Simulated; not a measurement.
# LiSn2: single-point calculation

- system: LiSn2 (Fd-3m, 6 atoms in the cell)
- method: DFT, PBE, plane waves, PAW, no spin polarisation

The structure was made by swapping elements on the sites of another compound; it need not be a known phase. Figures and captions count atoms from 1; the log counts them from 0 in places.

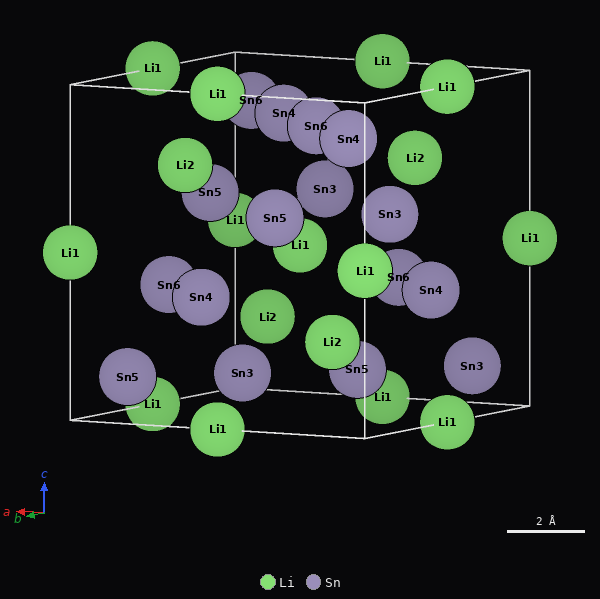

Fig. 1: The structure as given in the input (spheres-only view of the cell 4 times as large as that of the calculation, set on its symmetry axes, seen at an oblique angle; atoms are numbered from 1 in the order of the input).

### Key numbers

| quantity | value |
| --- | --- |
| outcome | converged |
| space group (tolerance 0.01 Å) | Fd-3m (227) |
| electrons treated | 62 |
| free energy | −24506.6336 eV |
| Fermi energy | 6.840 eV |
| gap on the k-point mesh | none (metallic) |
| pressure | 0.05 GPa |
| largest force (length of the vector) | under 0.001 eV/Å |
| hardware | 1 thread of Arm Neoverse V2, 24 GiB of memory available, shared host |
| wall time | 11 s |
| peak memory | 0.47 GiB |

### Remarks

Settings chosen away from the usual ones: scf.occupations.method set to fermi_dirac (from gaussian); scf.occupations.width set to 0.2 (from 0.1). These settings are looser than, or depart from, a standard set-up, so the numbers are not reference values for this system.

### Input
```yaml
crystal:
  lattice:
    - [0.0, 4.39814688, 4.39814688]
    - [4.39814688, 0.0, 4.39814688]
    - [4.39814688, 4.39814688, 0.0]
  atoms:
    - { symbol: Li, position: [0.5, 0.5, 0.5] }
    - { symbol: Li, position: [0.75, 0.75, 0.75] }
    - { symbol: Sn, position: [0.125, 0.125, 0.125] }
    - { symbol: Sn, position: [0.625, 0.125, 0.125] }
    - { symbol: Sn, position: [0.125, 0.125, 0.625] }
    - { symbol: Sn, position: [0.125, 0.625, 0.125] }
basis:
  ecutwfc: 420
kpoints:
  mp_grid: { grid: [8, 8, 8] }
hamiltonian:
  xc: pbe
scf:
  occupations: { method: fermi_dirac, width: 0.2 }
output:
  forces: true
  eigenvalues: true
  stress: true
```

Command:
```bash
dft run input.yaml --threads 1 --pin off --max-ram 2560MiB --backend cpu --events-out ev --progress --plain --runs-dir out
```

### The program's output
```
band count auto-derived: 40 (N_el = 62.0; filled up to band 31; 38 by the electrons, moments and atoms)
Engine: dft, aarch64-unknown-linux-gnu
Pseudopotentials: kind: paw
Pseudopotential: Li, paw, valence charge 3, recommended cutoff 420 eV (normal), Li.paw
Pseudopotential: Sn, paw, valence charge 14, recommended cutoff 420 eV (normal), Sn.paw
Functional definition: PBE
  parameter kappa = 0.804
  parameter beta = 0.06672455060314922
  exchange = pbe_x(kappa = kappa, mu = beta*pi^2/3)
  correlation = pbe_c(beta = beta)
Crystal: 6 atoms, lattice volume = 170.153 Å³
Basis set: ecut = 420 eV, 3383 PW (Γ), exchange–correlation on 90×90×90 points (8 copies of the dense FFT grid, shifted against one another)
Bands: 40, of which v1, the nominal top of the filled ones, is band 31 counted from 1 (30 counted from 0)
Symmetry: 48 space group operations
Space group: Fd-3m (ITA 227), of the structure as read, at distance tolerance 5.5e-5 Å
k-points: 29 of 512
Non-local potential: Li, projectors of the file, l = 0: 3, l = 1: 2, l = 2: 1
Non-local potential: Sn, projectors of the file, l = 0: 2, l = 1: 2, l = 2: 2, l = 3: 2
PAW form: soft (Blöchl's): semilocal exchange-correlation on the pseudo side does not see the compensation charge
PAW one-centre angular grid: Li, 110 points (default); XC on 64 Gauss nodes
PAW one-centre angular grid: Sn, 590 points (default); XC on 64 Gauss nodes
Initial density: superposition of atomic densities (neutral atoms: chi_scale 0, normalization atom), corrected by the library's trained network
Initial wavefunctions: pseudopotential atomic-orbital guess
Functional: x = pbe(κ = 0.804, μ = 0.2195149727645171), c = pbe(β = 0.06672455060314922)
SCF iter   1: F=—  HF=-24506.641505 eV  |F-HF|=—  |Δ(HF+E_count)|=         —  Δρ=1.72e-3  dr2=1.68e-2  ethr=1.77e-3  ⟨swp⟩=6.8  Hψ=4962  notcnv=0
preconditioner: auto → Kerker (q_TF=auto, 2.306 Å⁻¹)  [metal: Δε(μ)=0.091 eV  Ē_g=18.825 eV  σ=0.200 eV  W_gap=0.11  n_scr=26 (ndim 8)  ℏωp=21.7 eV  f_vac=0.000  D(μ)=2.05/eV (n_scr^D=14)]
SCF iter   2: F=—  HF=-24506.636047 eV  |F-HF|=—  |Δ(HF+E_count)|=   5.46e-3  Δρ=1.28e-3  dr2=9.29e-3  ethr=2.72e-5  ⟨swp⟩=2.7  Hψ=2091  notcnv=0
SCF iter   3: F=—  HF=-24506.634203 eV  |F-HF|=—  |Δ(HF+E_count)|=   1.84e-3  Δρ=7.06e-4  dr2=1.05e-3  ethr=1.50e-5  ⟨swp⟩=3.0  Hψ=2195  notcnv=0
SCF iter   4: F=—  HF=-24506.633692 eV  |F-HF|=—  |Δ(HF+E_count)|=   5.11e-4  Δρ=3.98e-4  dr2=2.39e-4  ethr=1.70e-6  ⟨swp⟩=3.0  Hψ=2126  notcnv=0
SCF iter   5: F=—  HF=-24506.633626 eV  |F-HF|=—  |Δ(HF+E_count)|=   6.61e-5  Δρ=2.32e-4  dr2=7.60e-5  ethr=3.85e-7  ⟨swp⟩=2.0  Hψ=2006  notcnv=0
SCF iter   6: F=—  HF=-24506.633612 eV  |F-HF|=—  |Δ(HF+E_count)|=   1.35e-5  Δρ=1.22e-4  dr2=1.97e-5  ethr=1.23e-7  ⟨swp⟩=2.1  Hψ=2007  notcnv=0
SCF iter   7: F=—  HF=-24506.633602 eV  |F-HF|=—  |Δ(HF+E_count)|=   1.04e-5  Δρ=4.71e-5  dr2=2.86e-6  ethr=3.18e-8  ⟨swp⟩=2.0  Hψ=1805  notcnv=0
SCF iter   8: F=-24506.633600 eV  HF=-24506.633600 eV  |F-HF|=9.10e-8  |Δ(HF+E_count)|=   1.70e-6  Δρ=7.98e-6  dr2=7.94e-8  ethr=1.61e-10  ⟨swp⟩=4.9  Hψ=5240  notcnv=0
SCF 1 converged in 8 iterations: F = -24506.633600 eV  dr2 = 7.94e-8
  greatest PAW one-centre occupation: 1.000 electrons in one spin orbital (limit 2), on the Li atom at site 1 (counted from 0), in its partial waves of l = 0
```

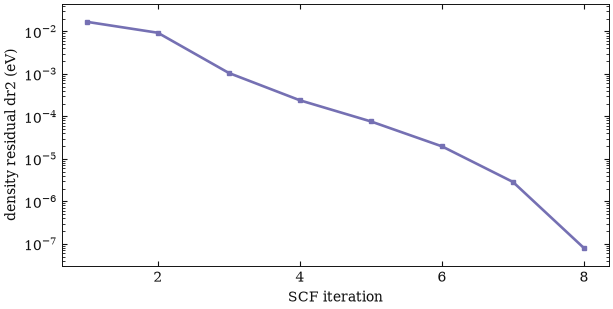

Fig. 2: Convergence of the self-consistent field: density residual dr2 against the SCF iteration. The residual falls at every step.

```
SCF converged after 8 iterations
Free energy (F): -24506.633600 eV
Harris-Foulkes:  -24506.633600 eV  (|F-HF|=9.10e-8)
Internal energy: -24506.345934 eV  (E = F + TS)
E sigma→0 (E₀):  -24506.489767 eV
Entropy (-TS):   -0.287666 eV (-47.944 meV/atom)
Fermi energy:    6.839563 eV
--- Per-component energies (eV) ---
  E_band       = -694.784525
  E_kinetic    = 786.177485
  E_local      = -5286.128371  (includes V_loc(G=0)·N_el)
  E_nonlocal   = -196.969132
  E_hartree    = 2926.993573
  E_xc         = -1550.673504
  E_vxc        = -410.171227  (∫ρ·V_xc dr)
  E_paw        = -16584.145790  (= ΣΔE_a)
  E_vpaw       = -1441.706286  (= ΣTr[D̂ρ^β])
  E_aug_tail   = 0.000027  (compensation charges beyond the density's cutoff)
  E_ewald      = -4601.600222
  E_smearing   = -0.287666  (= −TS)
  E_closure    = -0.000000  (closes the sum)
  Σ components = -24506.633600   (vs F -24506.633600, Δ=0.00e0)
--- Forces (eV/Å), atoms counted from 1 ---
  atom   1  Li    -0.00000000    -0.00000000     0.00000000
  atom   2  Li    -0.00000000     0.00000000    -0.00000000
  atom   3  Sn     0.00000000     0.00000000     0.00000000
  atom   4  Sn     0.00000000    -0.00000000     0.00000000
  atom   5  Sn     0.00000000     0.00000000     0.00000000
  atom   6  Sn     0.00000000    -0.00000000     0.00000000
  max |Σ_I F_I| component: 1.16e-17 eV/Å
--- Stress (GPa, compression-positive) ---
        0.051345       0.000000       0.000000
       -0.000000       0.051345      -0.000000
        0.000000      -0.000000       0.051345
  P = ⅓ Tr σ = 0.0513 GPa (0.513 kbar)
--- Band table (eV; the first three rows and the last of 29) ---
  k-point 0: bands = ["-40.8645", "-40.8638", "-14.7556", "-14.6544", "-14.6544", "-14.6544", "-14.6472", "-14.6472", "-14.4930", "-14.4930", "-14.4930", "-14.4161", "-14.4161", "-14.4161", "-14.4066", "-14.4066", "-14.3973", "-14.3973", "-14.3973", "-14.2961", "-14.2961", "-14.2961", "-3.4091", "1.7309", "1.7309", "1.7309", "1.9606", "4.1429", "4.1429", "4.1429", "5.9279", "5.9279", "7.2207", "8.7641", "8.7641", "8.7641", "11.0585", "12.6039", "12.6039", "12.6039"]
  k-point 1: bands = ["-40.8645", "-40.8639", "-14.7470", "-14.6515", "-14.6505", "-14.6505", "-14.6382", "-14.6382", "-14.4929", "-14.4903", "-14.4903", "-14.4186", "-14.4186", "-14.4161", "-14.4088", "-14.4081", "-14.4081", "-14.3983", "-14.3983", "-14.3076", "-14.3076", "-14.2961", "-3.3405", "0.8242", "1.6581", "1.6581", "2.6884", "4.2891", "4.2891", "4.3566", "5.8810", "5.8810", "7.4676", "8.7288", "9.0874", "9.0874", "11.2820", "11.8060", "11.8060", "11.9114"]
  k-point 2: bands = ["-40.8644", "-40.8639", "-14.7261", "-14.6473", "-14.6473", "-14.6400", "-14.6050", "-14.6050", "-14.4928", "-14.4825", "-14.4825", "-14.4409", "-14.4288", "-14.4288", "-14.4162", "-14.4099", "-14.4099", "-14.4027", "-14.4027", "-14.3374", "-14.3374", "-14.2961", "-3.1444", "-0.1107", "1.5093", "1.5093", "2.9713", "4.5295", "4.5295", "5.1794", "6.0032", "6.0032", "7.9637", "8.8742", "9.9046", "9.9046", "10.3810", "10.3810", "10.5824", "11.8794"]
  k-point 28: bands = ["-40.8642", "-40.8642", "-14.6213", "-14.6213", "-14.6195", "-14.6195", "-14.5252", "-14.5252", "-14.5077", "-14.5077", "-14.4663", "-14.4663", "-14.4635", "-14.4635", "-14.4320", "-14.4320", "-14.4129", "-14.4129", "-14.4030", "-14.4030", "-14.3722", "-14.3722", "-1.9559", "-1.9559", "0.7440", "0.7440", "4.7439", "4.7439", "5.2572", "5.2572", "7.6598", "7.6598", "7.9428", "7.9428", "10.6265", "10.6265", "10.7414", "10.7414", "10.8890", "10.8890"]
```
